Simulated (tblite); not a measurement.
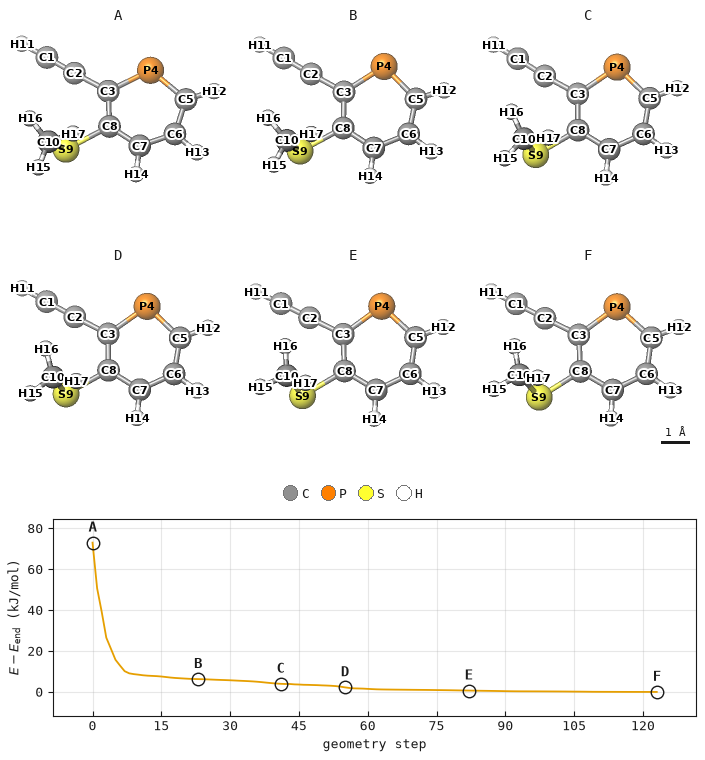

Frames of a relaxation of C₈H₇PS, marked on the history of the run. A ball-and-stick model, seen from a free direction.

The calculation used GFN2-xTB geometry optimisation, gas phase (tblite). 

### Describe the path.

H15 moves most after the best rigid fit: 0.95 Å. Largest moves by element: H 0.95 Å, C 0.34 Å, S 0.33 Å, P 0.22 Å. Near-neighbour distances that change, for instance: C10–H17 1.126 → 1.086 Å, C1–H11 1.084 → 1.049 Å, C2–C3 1.446 → 1.412 Å, C3–C8 1.367 → 1.393 Å. Among the angles between lasting bonds that change: C3–P4–C5 111.7° → 100.2°, P4–C5–C6 114.7° → 125.8°, P4–C3–C8 114.6° → 124.0°. Groups turn about S9–C10 by about 40°, C8–S9 by about 25°. The energy falls by 73.0 kJ/mol in 123 geometry steps. The run took 1.1 s on 1 thread of Arm Neoverse V1 (shared host). From step 0 to 23: C and H atoms move most (0.19 Å), energy −66.7 kJ/mol. From step 23 to 41: H16 moves most (0.40 Å), energy −2.30 kJ/mol. From step 41 to 55: H15 moves most (0.26 Å), energy −1.72 kJ/mol. From step 55 to 82: H15 moves most (0.35 Å), energy −1.57 kJ/mol. From step 82 to 123: H16 moves most (0.27 Å), energy −0.68 kJ/mol.

```json
{"step": "0", "E − E(0), kJ/mol": "0.00"}
{"step": "1", "E − E(0), kJ/mol": "-22.30"}
{"step": "2", "E − E(0), kJ/mol": "-33.82"}
{"step": "3", "E − E(0), kJ/mol": "-46.45"}
{"step": "4", "E − E(0), kJ/mol": "-51.83"}
{"step": "5", "E − E(0), kJ/mol": "-57.25"}
{"step": "6", "E − E(0), kJ/mol": "-60.13"}
{"step": "7", "E − E(0), kJ/mol": "-62.84"}
{"step": "8", "E − E(0), kJ/mol": "-63.91"}
{"step": "9", "E − E(0), kJ/mol": "-64.29"}
{"step": "10", "E − E(0), kJ/mol": "-64.55"}
{"step": "16", "E − E(0), kJ/mol": "-65.71"}
{"step": "22", "E − E(0), kJ/mol": "-66.66"}
{"step": "28", "E − E(0), kJ/mol": "-67.13"}
{"step": "34", "E − E(0), kJ/mol": "-67.73"}
{"step": "40", "E − E(0), kJ/mol": "-68.88"}
{"step": "46", "E − E(0), kJ/mol": "-69.50"}
{"step": "52", "E − E(0), kJ/mol": "-69.98"}
{"step": "58", "E − E(0), kJ/mol": "-71.31"}
{"step": "64", "E − E(0), kJ/mol": "-71.81"}
{"step": "69", "E − E(0), kJ/mol": "-71.94"}
{"step": "75", "E − E(0), kJ/mol": "-72.09"}
{"step": "81", "E − E(0), kJ/mol": "-72.29"}
{"step": "87", "E − E(0), kJ/mol": "-72.50"}
{"step": "93", "E − E(0), kJ/mol": "-72.69"}
{"step": "99", "E − E(0), kJ/mol": "-72.75"}
{"step": "105", "E − E(0), kJ/mol": "-72.84"}
{"step": "111", "E − E(0), kJ/mol": "-72.95"}
{"step": "117", "E − E(0), kJ/mol": "-72.99"}
{"step": "123", "E − E(0), kJ/mol": "-73.00"}
```
